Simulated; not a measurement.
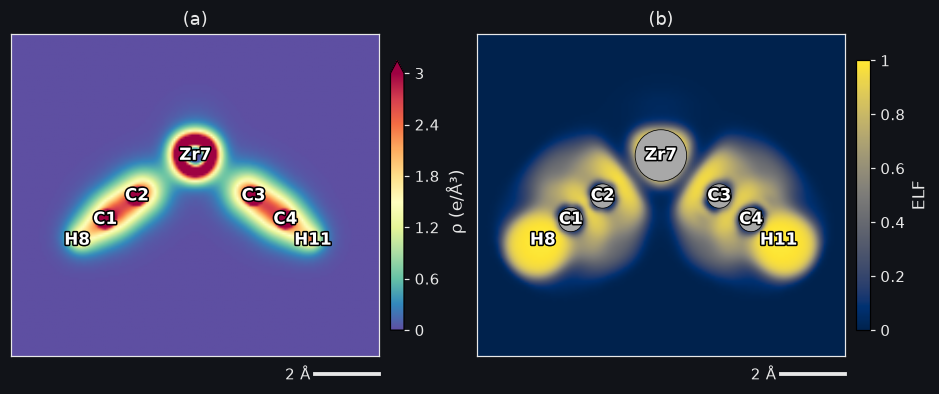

Figure. C4H4O2Zr. (a) electron density; (b) electron localisation function on the plane of atoms C2, Zr7 and C3. Grey discs cover the atomic cores in the ELF map.

Geometry: PBE0-D4/def2-SVP; core potentials replace the inner electrons of Zr.

These are results of isolated molecule in a Gaussian basis; Kohn-Sham density functional theory, functional PBE0, not measurements.

```xyz
11

C     0.5384   -0.9375   -2.9426
C     0.4109   -0.7482   -1.7371
C    -0.7913    1.6107    0.7249
C    -1.3199    2.7092    0.8633
O    -0.9844   -1.6898    1.1394
O     1.8739   -0.3264    1.2268
Zr    0.1557   -0.3528    0.4141
H     0.6485   -1.1001   -4.0014
H    -1.4279   -2.4002    1.6022
H     2.6801   -0.4388    1.7296
H    -1.7839    3.6740    0.9808
```

Question: Describe what can be read from this map.

Answer:
- The section cuts through C, Zr and H sites.
- C–C (1.23 Å): ρ at the midpoint is about 2.7 e/Å³; the ELF peaks at about 0.85 between the atoms; a multiple bond.
- C–Zr (2.20 Å): the density is about 0.65 e/Å³ at the midpoint; the ELF peaks at about 0.95 in the valence shell of C, 0.7 Å from its nucleus, and is about 0.40 at the midpoint.
- C–H (1.08 Å): the density is about 2 e/Å³ at the midpoint; the ELF climbs to about 1 towards the hydrogen, as it does in any bond to H; an ordinary covalent bond to hydrogen.

Run time: the run behind this (11 atoms in its input) took 9 s (wall time) on 2 threads of Arm Neoverse V1. Launch command: `dft run input.yaml --threads 2 --pin off --max-ram 6090MiB --events-out events.jsonl --progress --plain --runs-dir runs`. The host was shared with other jobs. The program was a development build.
